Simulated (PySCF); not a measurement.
**PO₂: single-point calculation**

System: PO₂ (phosphorus dioxide), multiplicity 2, SMILES [O]P=O.
Method: RPA (PBE)/def2-TZVPP, UKS (PySCF 2.14.0).

A bond length was changed on purpose from its optimised value.

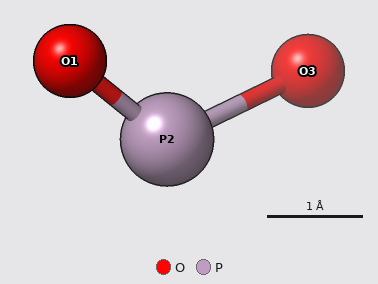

The structure as given in the input (ball-and-stick view, seen at an oblique angle; atoms are numbered from 1 in the order of the input). Bond lengths as drawn: O–P 1.46 to 1.90 Å.

Key numbers:

| quantity | value |
| --- | --- |
| outcome | converged |
| total energy | −491.343561 hartree |
| SCF energy | −491.513205 hartree |
| correlation energy | −0.941155 hartree |
| basis functions | 104 |
| ⟨S²⟩ | 0.757 |
| hardware | 1 thread of Arm Neoverse V2, 24 GiB of memory available, shared host |
| wall time | 26 s |
| peak memory | 0.53 GiB |

Input (input.py):
```python
from pyscf import gto, dft
from pyscf.gw.urpa import URPA

mol = gto.Mole()
mol.atom = '''
O      0.356892     3.099946     0.539882
P     -1.033285     0.928122    -0.461295
O      0.136495    -2.462956    -0.199442
'''
mol.max_memory = 1860
mol.verbose = 3
mol.unit = 'bohr'
mol.basis = 'def2-tzvpp'
mol.spin = 1
mol.build()

mf = dft.UKS(mol)
mf.xc = 'pbe'
mf.conv_tol = 1e-10
mf.grids.level = 5
mf.kernel()
if not mf.converged:
    mf = mf.newton().run(mf.mo_coeff, mf.mo_occ)

rpa = URPA(mf, frozen=7)
rpa.kernel()
e_exx = mf.to_hf().energy_tot(mf.make_rdm1())
etot = e_exx + rpa.e_corr
print('E(%s) = %.9f' % ('PBE', etot))
```

Launch command:
```bash
OMP_NUM_THREADS=1 python input.py
```

What the program printed:
```
WARN: HOMO -0.300343869830535 >= LUMO -0.300343869830535

converged SCF energy = -491.513205490157  <S^2> = 0.75734883  2S+1 = 2.0073354
E(URPA) = -491.345586091523  E_corr = -0.94115534592578  E_hf = -490.404430745597
E(PBE) = -491.343561109
```
